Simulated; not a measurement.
## Electronic structure of C3H2S in real space

| atom | x (Å) | y (Å) | z (Å) |
| --- | --- | --- | --- |
| C | 0.3091 | 1.0659 | 0.2582 |
| C | -0.0361 | -0.1642 | -0.0460 |
| C | -0.3693 | -1.3516 | -0.3389 |
| S | -0.7805 | -2.8167 | -0.7007 |
| H | 0.1284 | 1.4822 | 1.2474 |
| H | 0.7904 | 1.7203 | -0.4662 |

Geometry: PBE0-D4/def2-TZVP.

Theory: RKS PBE0-D4/def2-TZVPP.

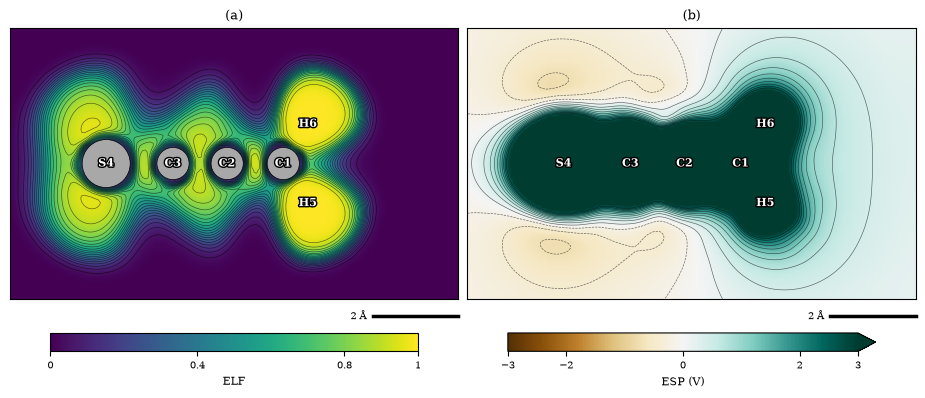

Figure 1. (a) electron localisation function; (b) electrostatic potential on the molecular plane. Grey discs cover the atomic cores in the ELF map.

### Interpret the plot.

- Atoms in the plane: C, S and H.
- C–C (1.27 Å): the ELF peaks at about 0.90 between the atoms; a multiple bond.
- C–S (1.56 Å): the ELF peaks at about 0.90 between the atoms; a covalent bond.
- C–H (1.09 Å): the ELF climbs to about 1 towards the hydrogen, as it does in any bond to H: a covalent bond by its length.
- C–C (1.31 Å): the ELF peaks at about 0.95 between the atoms: a multiple bond.
- The ELF also peaks beside S4, away from the bonds: lone-pair regions.
- In this plane, outside the dense part of the molecule, the potential is most negative (−0.8 V) near S4.

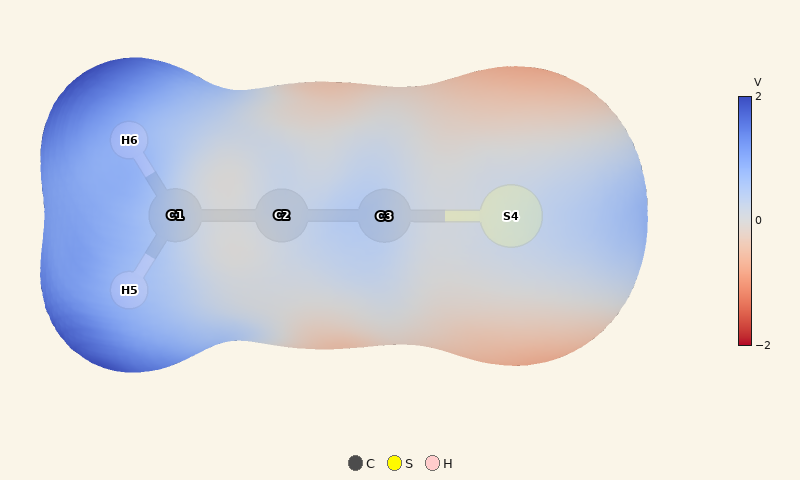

Figure 2. The electrostatic potential painted on the density surface at 0.004 e/bohr³, seen across its widest extent; red is negative and blue positive.

### Which sites attract a positive test charge, and which a negative one?

A positive charge is drawn to the negative regions and a negative charge to the positive ones. The most negative region (about −0.7 V, or −16 kcal/mol for a unit charge) lies over S4, the most positive (about +1.9 V, or +44 kcal/mol for a unit charge) over H5 and H6.

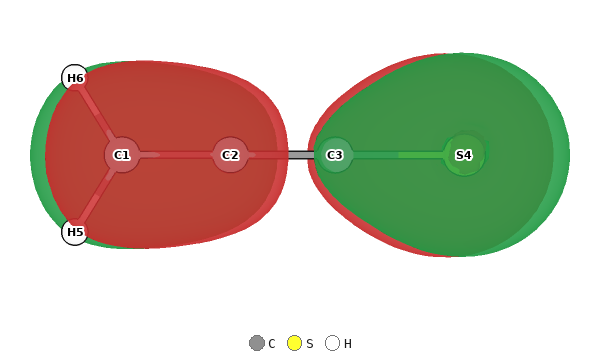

Figure 3. The HOMO−1 at ±0.08 Å⁻³ᐟ² (green and red are the two phases), seen across its widest extent.

### Describe this orbital and give its energy.

It lies mainly on S4 (about 40 %), C1 (about 30 %), C2 (about 20 %) and C3 (about 10 %); it changes sign across the molecular plane (π type); π-bonding across C1–C2; π-antibonding (a node) across C2–C3. Its energy is −8.12 eV.

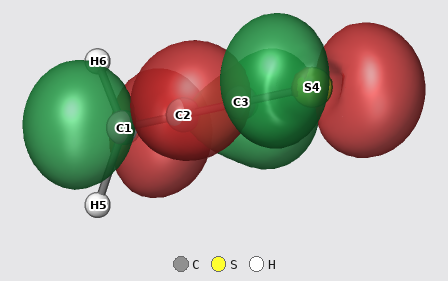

Figure 4. The LUMO at ±0.15 Å⁻³ᐟ² (green and red are the two phases), seen at an oblique angle.

### Describe this orbital and give its energy.

By Hirshfeld shares it lies mainly on S4 (about 35 %), C1 (about 25 %), C3 (about 25 %) and C2 (about 10 %); it changes sign across the molecular plane (π type); π-bonding across C2–C3; π-antibonding (a node) across C1–C2 and C3–S4. Its energy is −3.28 eV.

The PBE0-D4/def2-TZVPP single point behind this (6 atoms in its input) took 1.9 s of wall time on 2 threads of Arm Neoverse V1. The command was `dft run in.yaml --threads 2 --pin off --events-out ev --progress --plain --max-ram 4352MiB`. The host was shared, so the time is rough. The program was a development build.
